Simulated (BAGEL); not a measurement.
**HF/3-21G (density fitting with qzvpp-jkfit) run of CH8NSi+ (SMILES C[NH2+][SiH3])**

What is the vertical singlet–triplet gap of CH8NSi+ at HF/3-21G (density fitting with qzvpp-jkfit)? 

Program for the calculation: BAGEL 1.2.2.

3 further runs of the same task are left out: 1 that didn't finish, 2 set aside as unsound or not needed.

## 1. The structure to begin with

CH8NSi+ has 11 atoms, charge +1, and is taken as a singlet. SMILES: `C[NH2+][SiH3]`. The shape is that of a GFN2-xTB optimisation.

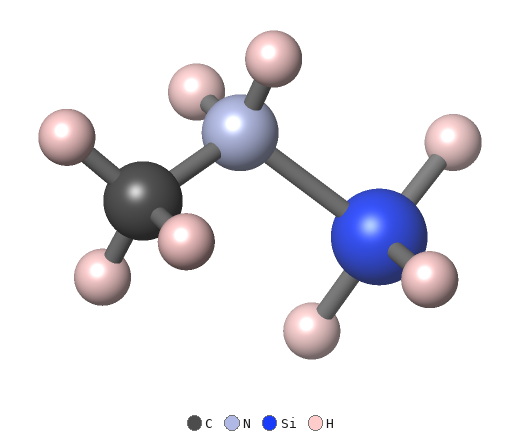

The structure, seen from a chosen angle (carbon dark grey, nitrogen light blue, silicon blue, hydrogen pink).

## 2. The energy at HF/3-21G (density fitting with qzvpp-jkfit)

File calc.json:

```json
{ "bagel" : [

{
  "title" : "molecule",
  "basis" : "3-21g",
  "df_basis" : "qzvpp-jkfit",
  "angstrom" : true,
  "geometry" : [
    { "atom" : "C", "xyz" : [    1.341980,    0.182730,   -0.100950 ] },
    { "atom" : "N", "xyz" : [    0.121750,   -0.300820,    0.575810 ] },
    { "atom" : "Si", "xyz" : [   -1.510490,    0.059300,   -0.373650 ] },
    { "atom" : "H", "xyz" : [    2.232460,   -0.047670,    0.481760 ] },
    { "atom" : "H", "xyz" : [    1.431870,   -0.288850,   -1.076320 ] },
    { "atom" : "H", "xyz" : [    1.283370,    1.259400,   -0.237710 ] },
    { "atom" : "H", "xyz" : [    0.082650,    0.120440,    1.506990 ] },
    { "atom" : "H", "xyz" : [    0.217210,   -1.307590,    0.729890 ] },
    { "atom" : "H", "xyz" : [   -2.468530,   -0.542200,    0.543280 ] },
    { "atom" : "H", "xyz" : [   -1.473520,    1.514000,   -0.428550 ] },
    { "atom" : "H", "xyz" : [   -1.258750,   -0.648730,   -1.620530 ] }
  ]
},
{ "title" : "hf", "charge" : 1 },
{ "title" : "print", "file" : "orbitals.molden", "orbitals" : true }

]}
```

Run with:

```bash
$ BAGEL_NUM_THREADS=1 BAGEL calc.json > calc.out
```

The log of the run:

```text
* using 1 threads per process

  ===============================================================
  ===============================================================

  *** Geometry ***

  { "atom" : "C", "xyz" : [      2.535975,      0.345310,     -0.190768 ] },
  { "atom" : "N", "xyz" : [      0.230074,     -0.568467,      1.088123 ] },
  { "atom" : "Si", "xyz" : [     -2.854412,      0.112061,     -0.706096 ] },
  { "atom" : "H", "xyz" : [      4.218738,     -0.090083,      0.910394 ] },
  { "atom" : "H", "xyz" : [      2.705842,     -0.545847,     -2.033950 ] },
  { "atom" : "H", "xyz" : [      2.425218,      2.379921,     -0.449207 ] },
  { "atom" : "H", "xyz" : [      0.156186,      0.227599,      2.847798 ] },
  { "atom" : "H", "xyz" : [      0.410467,     -2.470987,      1.379292 ] },
  { "atom" : "H", "xyz" : [     -4.664846,     -1.024610,      1.026650 ] },
  { "atom" : "H", "xyz" : [     -2.784549,      2.861045,     -0.809842 ] },
  { "atom" : "H", "xyz" : [     -2.378693,     -1.225922,     -3.062358 ] },

  Number of auxiliary basis functions:      424

  Since a DF basis is specified, we compute 2- and 3-index integrals:
    o Being stored without compression. Storage requirement is 0.007 GB

  Number of basis functions:       47
  Number of electrons      :       35

    * METHOD: MOLECULE                             0.19

  *** RHF ***

  === Nuclear Repulsion ===
   122.5147837806

      * DIIS with orbital gradients will be used.

  === RHF iteration (3-21g) ===
      0       -383.57474627          0.01423097           0.03
      1       -383.62685295          0.00365864           0.03
      2       -383.62955771          0.00171061           0.03
      3       -383.62997848          0.00016952           0.03
      4       -383.62998655          0.00005336           0.03
      5       -383.62998744          0.00001387           0.03
      6       -383.62998751          0.00000275           0.03
      7       -383.62998751          0.00000054           0.03
      8       -383.62998751          0.00000012           0.03
      9       -383.62998751          0.00000006           0.03
     10       -383.62998751          0.00000001           0.03
     11       -383.62998751          0.00000000           0.03
    * SCF iteration converged.

    * Permanent dipole moment:
           (   -0.343992,     0.270026,    -0.555886) a.u.

    * METHOD: HF                                   0.53

    * METHOD: PRINT                                0.01

  ===============================================================
```

It took 0.95 s on 1 thread of Intel Xeon Platinum 8375C at 2.90GHz (Ice Lake), shared host; peak memory 0.08 GiB.

## 3. The triplet at the same level

File job.json:

```json
{ "bagel" : [

{
  "title" : "molecule",
  "basis" : "3-21g",
  "df_basis" : "qzvpp-jkfit",
  "angstrom" : true,
  "geometry" : [
    { "atom" : "C", "xyz" : [    1.341980,    0.182730,   -0.100950 ] },
    { "atom" : "N", "xyz" : [    0.121750,   -0.300820,    0.575810 ] },
    { "atom" : "Si", "xyz" : [   -1.510490,    0.059300,   -0.373650 ] },
    { "atom" : "H", "xyz" : [    2.232460,   -0.047670,    0.481760 ] },
    { "atom" : "H", "xyz" : [    1.431870,   -0.288850,   -1.076320 ] },
    { "atom" : "H", "xyz" : [    1.283370,    1.259400,   -0.237710 ] },
    { "atom" : "H", "xyz" : [    0.082650,    0.120440,    1.506990 ] },
    { "atom" : "H", "xyz" : [    0.217210,   -1.307590,    0.729890 ] },
    { "atom" : "H", "xyz" : [   -2.468530,   -0.542200,    0.543280 ] },
    { "atom" : "H", "xyz" : [   -1.473520,    1.514000,   -0.428550 ] },
    { "atom" : "H", "xyz" : [   -1.258750,   -0.648730,   -1.620530 ] }
  ]
},
{ "title" : "uhf", "charge" : 1, "nopen" : 2 },
{ "title" : "print", "file" : "orbitals.molden", "orbitals" : true }

]}
```

Run with:

```bash
$ BAGEL_NUM_THREADS=1 BAGEL job.json > job.out
```

The log of the run:

```text
* using 1 threads per process

  ===============================================================
  ===============================================================

  *** Geometry ***

  { "atom" : "C", "xyz" : [      2.535975,      0.345310,     -0.190768 ] },
  { "atom" : "N", "xyz" : [      0.230074,     -0.568467,      1.088123 ] },
  { "atom" : "Si", "xyz" : [     -2.854412,      0.112061,     -0.706096 ] },
  { "atom" : "H", "xyz" : [      4.218738,     -0.090083,      0.910394 ] },
  { "atom" : "H", "xyz" : [      2.705842,     -0.545847,     -2.033950 ] },
  { "atom" : "H", "xyz" : [      2.425218,      2.379921,     -0.449207 ] },
  { "atom" : "H", "xyz" : [      0.156186,      0.227599,      2.847798 ] },
  { "atom" : "H", "xyz" : [      0.410467,     -2.470987,      1.379292 ] },
  { "atom" : "H", "xyz" : [     -4.664846,     -1.024610,      1.026650 ] },
  { "atom" : "H", "xyz" : [     -2.784549,      2.861045,     -0.809842 ] },
  { "atom" : "H", "xyz" : [     -2.378693,     -1.225922,     -3.062358 ] },

  Number of auxiliary basis functions:      424

  Since a DF basis is specified, we compute 2- and 3-index integrals:
    o Being stored without compression. Storage requirement is 0.007 GB

  Number of basis functions:       47
  Number of electrons      :       35

    * METHOD: MOLECULE                             0.18

  *** Open-shell HF ***

  === Nuclear Repulsion ===
   122.5147837806

      * DIIS with orbital gradients will be used.

  === UHF iteration (3-21g) ===
      0       -383.19100043          0.02987822           0.06
      1       -383.27470325          0.01317567           0.06
      2       -383.29492776          0.00829937           0.07
      3       -383.30236041          0.00389618           0.07
      4       -383.30968290          0.00177783           0.06
      5       -383.31136762          0.00095114           0.06
      6       -383.31202762          0.00050817           0.06
      7       -383.31244636          0.00029626           0.06
      8       -383.31269428          0.00013463           0.06
      9       -383.31274728          0.00005233           0.06
     10       -383.31275310          0.00003962           0.06
     11       -383.31275575          0.00002668           0.06
     12       -383.31275641          0.00002292           0.06
     13       -383.31275689          0.00001934           0.06
     14       -383.31275745          0.00001388           0.06
     15       -383.31275794          0.00000528           0.05
     16       -383.31275798          0.00000295           0.05
     17       -383.31275799          0.00000185           0.05
     18       -383.31275799          0.00000109           0.05
     19       -383.31275800          0.00000079           0.05
     20       -383.31275800          0.00000051           0.05
     21       -383.31275800          0.00000037           0.05
     22       -383.31275800          0.00000033           0.05
     23       -383.31275800          0.00000026           0.05
     24       -383.31275800          0.00000021           0.06
     25       -383.31275800          0.00000014           0.05
     26       -383.31275800          0.00000009           0.05
     27       -383.31275800          0.00000004           0.05
     28       -383.31275800          0.00000002           0.05
     29       -383.31275800          0.00000001           0.05
    * SCF iteration converged.

    * S^2 (UHF) is 2.0071

    * Permanent dipole moment:
           (   -0.313300,     0.714947,    -1.354465) a.u.

    * METHOD: UHF                                  1.81

    * METHOD: PRINT                                0.01

  ===============================================================
```

Run time: 2.2 s. Hardware: 1 thread of Intel Xeon Platinum 8375C at 2.90GHz (Ice Lake), shared host; peak memory 0.08 GiB.

## 4. Outcome

Level: HF/3-21G (density fitting with qzvpp-jkfit).

```
                                        quantity          value
                           singlet: total energy  -383.62999 Eh
                            singlet: HOMO energy      -18.79 eV
                            singlet: LUMO energy       -1.80 eV
                          singlet: HOMO–LUMO gap       16.99 eV
                           triplet: total energy  -383.31276 Eh
                                   triplet: ⟨S²⟩          2.007
vertical energy of the triplet above the singlet       8.632 eV
```

What this shows: At this shape the triplet lies 8.63 eV (833 kJ/mol) above the singlet.
